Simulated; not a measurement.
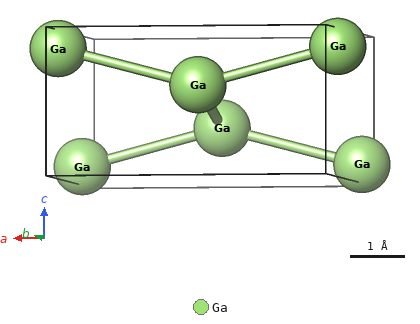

**Figure 1.** The input geometry (ball-and-stick view of the cell 2 times as large as that of the calculation, set on its symmetry axes, seen at an oblique angle). Near neighbours in the crystal (not all of them lie inside the picture): Ga has 6 Ga at 2.74 to 2.79 Å.

# Run report: Ga, single-point calculation

The run: single-point calculation of Ga (I4₁/amd, 2 atoms in the cell). Method and program: DFT, PBE, all-electron PAW with datasets made for the crystal, scalar-relativistic, no spin polarisation.

It belongs to a series of runs on one base structure; here: volume scaled by 1, crystal datasets.

The input:
```yaml
crystal:
  lattice:
    - [-2.6537042171, 2.6537042171, 1.3948755117]
    - [2.6537042171, -2.6537042171, 1.3948755117]
    - [2.6537042171, 2.6537042171, -1.3948755117]
  atoms:
    - { symbol: Ga, position: [-0.375, -0.125, -0.25] }
    - { symbol: Ga, position: [0.375, 0.125, 0.25] }
kpoints:
  mp_grid: { grid: [17, 17, 17] }
scf:
  occupations: { method: fermi_dirac, width: 0.08 }
hamiltonian:
  xc: pbe
  pseudopotentials: { kind: all_electron, datasets: crystal }
output:
  forces: true
  stress: true
  eigenvalues: true
```

Launch command:
```bash
dft run input.yaml --threads 1 --pin off --max-ram 2048MiB --backend cpu --events-out ev --progress --plain --runs-dir out
```

Output:
```
hamiltonian.pseudopotentials.datasets: crystal makes datasets for this crystal and solves the spheres of its atoms anew in each pass: cutoff 240.0 eV, the density's 960.0 eV; recipe 0ca43237591b.33, for an error of 0.50 meV an atom under PBE, 1.0 meV for the cell; an energy difference from a run of another recipe may be off by several times the error for the cell, under r2SCAN by more, where some 0.1 meV an atom stays at smaller errors; Ga in spheres of 1.371 Å, 13 of its electrons in bands
Engine: dft, aarch64-unknown-linux-gnu
Pseudopotentials: kind: all_electron
Pseudopotential: Ga, paw, valence charge 13, recommended cutoff 240 eV (normal), crystal/all_electron/pbe/scalar/gaussian/Ga, Koelling and Harmon's equation, gaussian nucleus
Functional definition: PBE
  parameter kappa = 0.804
  parameter beta = 0.06672455060314922
  exchange = pbe_x(kappa = kappa, mu = beta*pi^2/3)
  correlation = pbe_c(beta = beta)
Crystal: 2 atoms, lattice volume = 39.292 Å³
Basis set: ecut = 240 eV, 327 PW (Γ), exchange–correlation on 48×48×48 points (8 copies of the dense FFT grid, shifted against one another)
Bands: 17, of which v1, the nominal top of the filled ones, is band 13 counted from 1 (12 counted from 0)
Symmetry: 16 space group operations
Space group: I41/amd (ITA 141), of the structure as read, at distance tolerance 3.4e-5 Å
k-points: 405 of 4913
Non-local potential: Ga, projectors of the file, l = 0: 1, l = 1: 1, l = 2: 2
PAW form: soft (Blöchl's): semilocal exchange-correlation on the pseudo side does not see the compensation charge
PAW one-centre angular grid: Ga, 590 points (default); XC on its mesh's 1915 points in the sphere
Initial density: superposition of atomic densities (neutral atoms: chi_scale 0, normalization atom)
Initial wavefunctions: pseudopotential atomic-orbital guess
Functional: x = pbe(κ = 0.804, μ = 0.2195149727645171), c = pbe(β = 0.06672455060314922)
iter 1 solved again at ethr=4.29e-4 eV; its pass at ethr=1.00e-1 eV (dr2=1.12e-1 eV) is discarded
SCF iter   1: F=—  HF=-105799.573600 eV  |F-HF|=—  |Δ(HF+E_count)|=         —  Δρ=1.66e-2  dr2=1.11e-1  ethr=4.29e-4  ⟨swp⟩=4.4  Hψ=36103  notcnv=0
preconditioner: auto → Kerker (q_TF=auto, 2.547 Å⁻¹)  [metal: Δε(μ)=0.011 eV  Ē_g=16.570 eV  σ=0.080 eV  W_gap=0.03  n_scr=16 (ndim 8)  ℏωp=30.2 eV  f_vac=0.000  D(μ)=0.94/eV (n_scr^D=4)]
SCF iter   2: F=—  HF=-105799.577481 eV  |F-HF|=—  |Δ(HF+E_count)|=   3.88e-3  Δρ=1.08e-2  dr2=4.73e-2  ethr=4.27e-4  ⟨swp⟩=2.0  Hψ=12402  notcnv=0  defer=11
SCF iter   3: F=—  HF=-105799.587105 eV  |F-HF|=—  |Δ(HF+E_count)|=   9.62e-3  Δρ=3.80e-3  dr2=6.44e-3  ethr=1.82e-4  ⟨swp⟩=2.1  Hψ=16336  notcnv=0  defer=30
SCF iter   4: F=—  HF=-105799.585898 eV  |F-HF|=—  |Δ(HF+E_count)|=   1.21e-3  Δρ=2.09e-3  dr2=2.01e-3  ethr=2.48e-5  ⟨swp⟩=3.0  Hψ=13080  notcnv=0  defer=8
SCF iter   5: F=—  HF=-105799.584969 eV  |F-HF|=—  |Δ(HF+E_count)|=   9.30e-4  Δρ=1.13e-3  dr2=6.39e-4  ethr=7.75e-6  ⟨swp⟩=2.1  Hψ=14983  notcnv=0  defer=8
iter 6 solved again at ethr=3.08e-8 eV; its pass at ethr=2.46e-6 eV (dr2=8.02e-6 eV) is discarded
SCF iter   6: F=—  HF=-105799.584558 eV  |F-HF|=—  |Δ(HF+E_count)|=   4.11e-4  Δρ=1.35e-4  dr2=7.84e-6  ethr=3.08e-8  ⟨swp⟩=3.0  Hψ=29501  notcnv=0  defer=2
SCF iter   7: F=—  HF=-105799.584558 eV  |F-HF|=—  |Δ(HF+E_count)|=   1.46e-7  Δρ=7.35e-5  dr2=2.10e-6  ethr=3.01e-8  ⟨swp⟩=2.0  Hψ=12324  notcnv=0  defer=2
SCF iter   8: F=—  HF=-105799.584558 eV  |F-HF|=—  |Δ(HF+E_count)|=   5.82e-7  Δρ=9.85e-6  dr2=5.23e-8  ethr=8.09e-9  ⟨swp⟩=2.2  Hψ=12426  notcnv=0  defer=3
SCF iter   9: F=-105799.584558 eV  HF=-105799.584558 eV  |F-HF|=2.91e-11  |Δ(HF+E_count)|=   8.32e-8  Δρ=2.14e-6  dr2=2.03e-9  ethr=2.01e-10  ⟨swp⟩=3.0  Hψ=17709  notcnv=0  defer=2
WARN: these bands are not tested for levels that they lack, and near the highest can lack one: the test was left open at 1 of its k-points (by spin channel)
2 of the run's printed levels, from 14.85 eV on, may lie off, as they stand: their residual norms reach 0.098 eV (residual_norms_ev in the JSON report holds each one's)
SCF 1 converged in 9 iterations: F = -105799.584557 eV  dr2 = 2.03e-9
  Residual-converged pass: ⟨swp⟩=2.1  Hψ=9727  notcnv=0  max |occ|·‖R‖ = 5.3e-6 eV (tolerance 5.3e-6 eV)  dr2=2.00e-9  dr2_onsite=5.27e-10  max |Δocc| = 7.1e-9
  greatest PAW one-centre occupation: 0.995 electrons in one spin orbital (limit 2), on the Ga atom at site 1 (counted from 0), in its partial waves of l = 2
SCF converged after 9 iterations
Free energy (F): -105799.584557 eV
Harris-Foulkes:  -105799.584557 eV  (|F-HF|=2.91e-11)
Internal energy: -105799.564657 eV  (E = F + TS)
E sigma→0 (E₀):  -105799.574607 eV
Entropy (-TS):   -0.019900 eV (-9.950 meV/atom)
Past the cutoff: the bands carry plane waves up to 1.75 times it, of which those up to 1.5 times it add -0.000235 eV an atom, each by itself; the spheres take 0.000350 eV an atom off the energy for waves past 1.75 times it
By the cutoff:   a pressure is off by up to 0.007 GPa (1.2 times the spheres' own share and the shells' term, over an atom's volume, and 0.004 GPa: a bound that held against runs at twice the plane waves)
Past the cutoffs: a stress includes 0.0015 GPa for waves and charges beyond them, in addition to the slope of what the spheres take
In the spheres:  the bands' charges fall short by 7.0e-6 e at most (sound up to 1e-3)
Fermi energy:    11.011002 eV
--- Per-component energies (eV) ---
  E_band       = -35.077214
  E_kinetic    = 105.165073
  E_local      = -1772.381509  (includes V_loc(G=0)·N_el)
  E_nonlocal   = -984.910856
  E_hartree    = 910.079824
  E_xc         = -68.354137
  E_vxc        = -87.211430  (∫ρ·V_xc dr)
  E_paw        = -109608.806095  (= ΣΔE_a)
  E_vpaw       = -7312.683919  (= ΣTr[D̂ρ^β])
  E_ewald      = -2577.140947
  E_smearing   = -0.019900  (= −TS)
  E_closure    = 8196.783991  (closes the sum)
  Σ components = -105799.584557   (vs F -105799.584557, Δ=0.00e0)
  The terms above E_closure are by the made datasets' own strengths, without shells solved beside the bands.
--- Forces (eV/Å), atoms counted from 1 ---
  atom   1  Ga     0.00000000    -0.00000000     0.00000000
  atom   2  Ga     0.00000000     0.00000000     0.00000000
  max |Σ_I F_I| component: 0.00e0 eV/Å
--- Stress (GPa, compression-positive) ---
       -0.000956       0.000000       0.000000
        0.000000      -0.000956      -0.000000
       -0.000000       0.000000       0.064742
  P = ⅓ Tr σ = 0.0209 GPa (0.209 kbar)
--- Band table (eV; the first three rows and the last of 405) ---
  k-point 0: bands = ["-4.0352", "-3.9619", "-3.9503", "-3.9378", "-3.6736", "-3.6736", "-3.6663", "-3.6663", "-3.5926", "-3.4914", "0.2993", "9.9138", "10.5763", "10.5763", "15.3588", "20.5129"]
  k-point 1: bands = ["-4.0320", "-3.9625", "-3.9467", "-3.9390", "-3.6750", "-3.6725", "-3.6657", "-3.6654", "-3.5946", "-3.4952", "0.3363", "9.2710", "10.6194", "11.1133", "15.5663", "20.0534"]
  k-point 2: bands = ["-4.0225", "-3.9642", "-3.9423", "-3.9362", "-3.6795", "-3.6695", "-3.6641", "-3.6627", "-3.6006", "-3.5060", "0.4474", "8.3424", "10.7483", "11.7406", "16.1727", "19.1620"]
  k-point 404: bands = ["-3.9700", "-3.9698", "-3.8176", "-3.8126", "-3.7247", "-3.7215", "-3.6677", "-3.6662", "-3.6593", "-3.6584", "4.7868", "4.9884", "6.9102", "7.1126", "20.0014", "20.0048"]
```

Summary:

| quantity | value |
| --- | --- |
| outcome | converged |
| space group (tolerance 0.01 Å) | I4₁/amd (141) |
| electrons in bands (core shells apart) | 26 |
| free energy | −105799.5846 eV |
| Fermi energy | 11.011 eV |
| pressure | 0.02 GPa |
| largest force (length of the vector) | under 0.001 eV/Å |
| hardware | 1 thread of Arm Neoverse V1, 24 GiB of memory available, shared host |
| wall time | 38 s |
| peak memory | 0.73 GiB |

Notes:

Notes on the run: some printed levels are not accurate.
